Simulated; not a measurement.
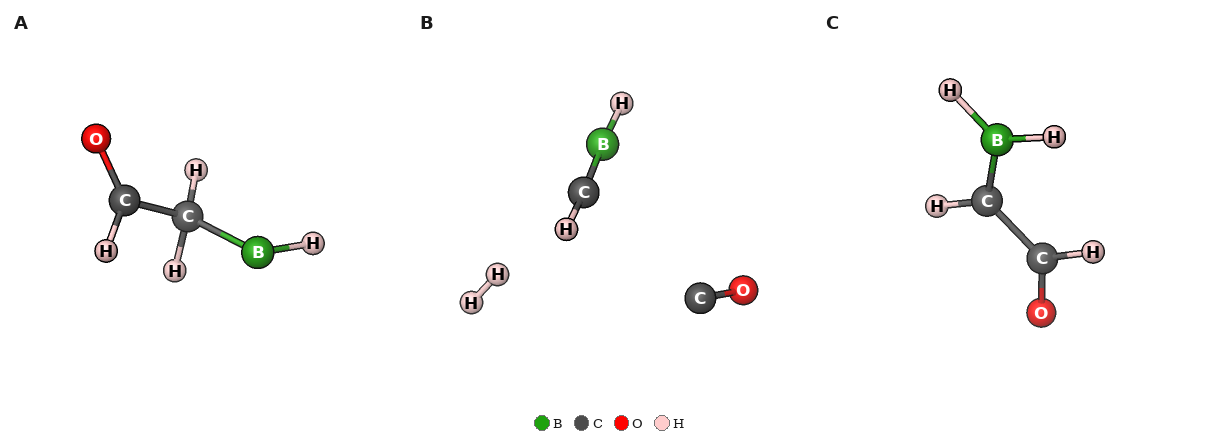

3 stationary structures of one formula. The species has charge −1 and is a spin singlet. Geometries: PBE0-D4/def2-TZVPD. Electronic energies: RHF-CCSD(T) (frozen core)/def2-TZVPPD, without zero-point energy. No frequency run is at hand to confirm each as a minimum. Each is one conformer, not always the lowest.

### Which is lowest in energy, and by how much?

C is lowest (Cs); A lies 291.7 kJ/mol above it (C1), B lies 322.5 kJ/mol above it (C1).

Cost: 3 timed runs behind this (CCSD(T)/def2-TZVPPD; inputs of 8 atoms) took 97 s to 1.8 min of wall time each, on 2 threads of Arm Neoverse V1. The hosts were shared, so the times are rough. The program was a development build.
